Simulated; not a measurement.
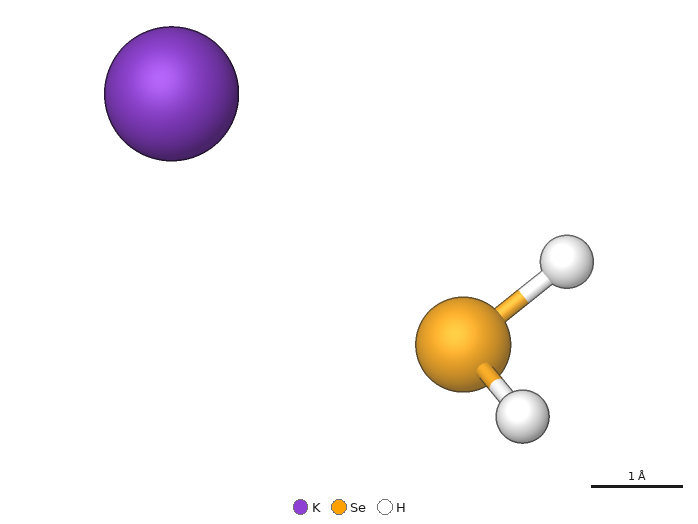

(Drawn from a calculation with the program.)

Ball-and-stick drawing of a structure.

The species has charge +1 and is a spin singlet. Geometry: a pair of rigid molecules at a changed separation.

What does the picture show?

It has 4 atoms: 2 hydrogen, 1 potassium and 1 selenium (H2KSe(+)). As SMILES it reads `[K+].[SeH2]`. Judged by distances it falls into 2 fragments: K, H2Se. Coordination: 1 Se bent.

Cost: the PBE-D4/def2-TZVPPD run behind this (4 atoms in its input) took 1.4 s of wall time on 2 threads of Arm Neoverse V1. The host was shared with other jobs. The program was a development build.
